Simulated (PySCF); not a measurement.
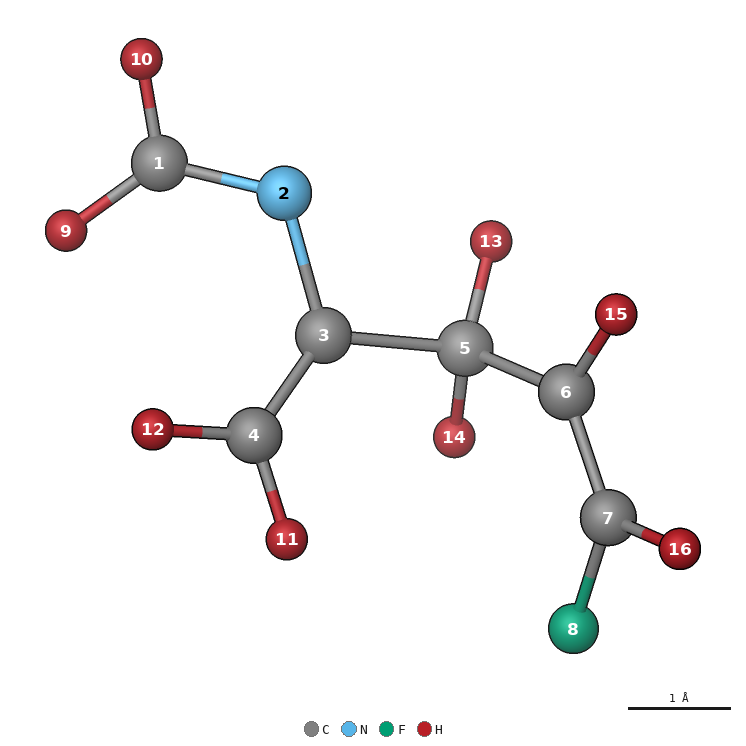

Atoms carry their numbers in the input. Geometry: a frame of a GFN2-xTB molecular-dynamics simulation, not a minimum.

Estimate the angles C1–N2–C3, N2–C1–H9, N2–C3–C5, C3–C4–H12, C3–C5–C6, C3–C5–H14, C5–C6–C7, C5–C6–H15, C6–C5–H13, C6–C7–F8, C6–C7–H16, C7–C6–H15.

```json
{"angle": "C1–N2–C3", "degrees": "117.5"}
{"angle": "N2–C1–H9", "degrees": "131.0"}
{"angle": "N2–C3–C5", "degrees": "111.5"}
{"angle": "C3–C4–H12", "degrees": "127.2"}
{"angle": "C3–C5–C6", "degrees": "113.7"}
{"angle": "C3–C5–H14", "degrees": "102.0"}
{"angle": "C5–C6–C7", "degrees": "127.3"}
{"angle": "C5–C6–H15", "degrees": "118.7"}
{"angle": "C6–C5–H13", "degrees": "110.8"}
{"angle": "C6–C7–F8", "degrees": "125.0"}
{"angle": "C6–C7–H16", "degrees": "125.9"}
{"angle": "C7–C6–H15", "degrees": "114.0"}
```

Timing: the PBE0/pcSseg-1 NMR shielding run behind this (16 atoms in its input) took 60 s on one thread (processor not recorded).
